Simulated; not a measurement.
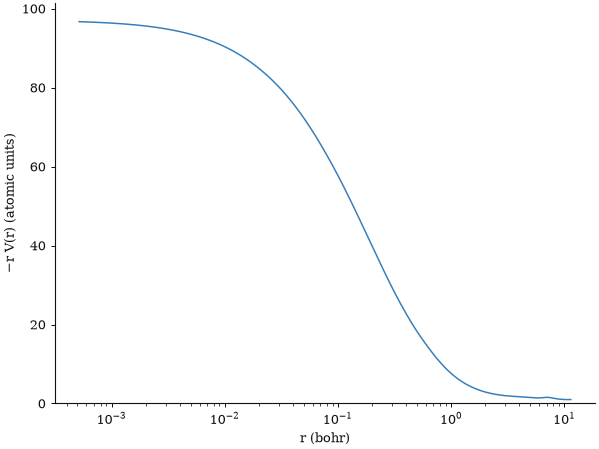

Bk⁺ (Z = 97, 96 electrons) in the configuration [Rn] 5f9 7s1 (high spin). Method: scalar-relativistic Kohn-Sham, PW91, spin-polarised, spherical densities, finite nucleus; computed with the in-house radial solver.

```
Z 97
configuration [Rn] 5f9 7s1
relativity scalar-relativistic
functional pw91,pw91
spin polarised
nucleus finite rms 5.8153 fm
c 137.035999084
```

Launched within a batch that task.json describes:
```bash
python run_ks.py task.json out
```

The plot shows the screened charge −r V(r) of the Kohn-Sham potential of spin up.

Q: Describe it and give its main numbers.

Answer: Close to the nucleus it reaches 96.7, near the nuclear charge 97; inside the finite nucleus, left of the plot, it would fall to zero. It falls through 49, midway between the nuclear and the ionic charge, at r = 0.14 bohr, and stands at 1.00 at the end of the plot (r = 11 bohr); the net charge is +1. The exact potential would level off one unit above the net charge.

The run behind this took 0.36 s on one thread of Arm Neoverse V2. The host was shared, so the time is rough.
